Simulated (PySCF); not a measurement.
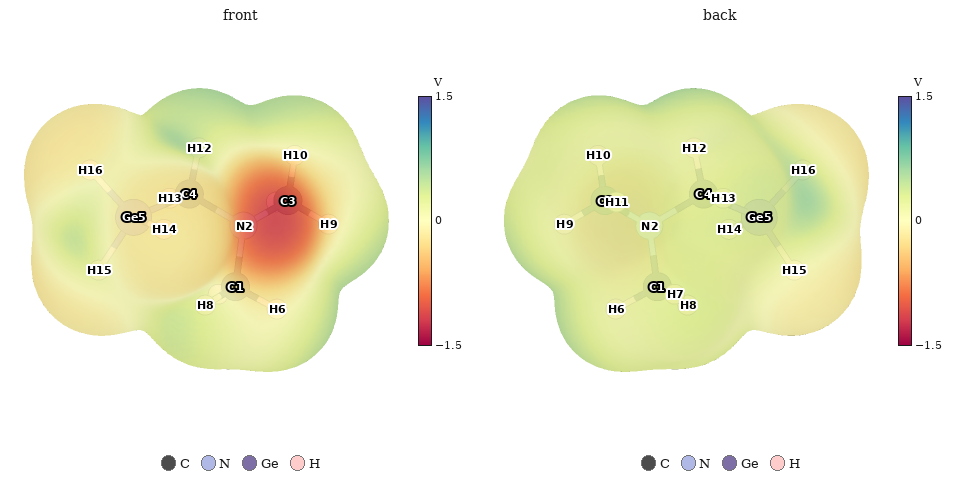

Figure 1: C₃H₁₁GeN (SMILES CN(C)[CH2][GeH3]). The electrostatic potential painted on the density surface at 0.001 e/bohr³, seen from the front and from behind; red is negative and blue positive.

Geometry: GFN2-xTB.

Computed with B3LYP/def2-SVPD, SCF density, gas phase (PySCF).

```xyz
16

C    -0.5584    1.2932   -0.4592
N    -0.6972   -0.0413    0.0774
C    -1.7201   -0.7845   -0.6299
C     0.5669   -0.7459    0.0713
Ge    1.8647    0.0602    1.3288
H    -1.5251    1.7941   -0.4310
H    -0.1876    1.2959   -1.4969
H     0.1410    1.8550    0.1627
H    -2.6648   -0.2462   -0.5609
H    -1.8436   -1.7608   -0.1625
H    -1.4765   -0.9332   -1.6943
H     0.3839   -1.7706    0.4060
H     0.9982   -0.8149   -0.9435
H     1.1874    0.5419    2.5656
H     2.6251    1.2129    0.7464
H     2.8985   -0.9469    1.7268
```

Describe the electrostatic potential map.

Answer. The most negative region (about −1.1 V, or −25 kcal/mol for a unit charge) lies over N2, the most positive (about +0.6 V, or +14 kcal/mol for a unit charge) over Ge5 and H12. N2 is a likely acceptor of a hydrogen bond.

How polar is the molecule by this calculation?

Answer. Its dipole moment is 1.14 D.

Cost: the TDDFT B3LYP/def2-SVPD run behind this (16 atoms in its input) took 44 s (wall time) on one thread of Arm Neoverse V1, with a peak memory of 0.77 GiB. The host was shared with other jobs.
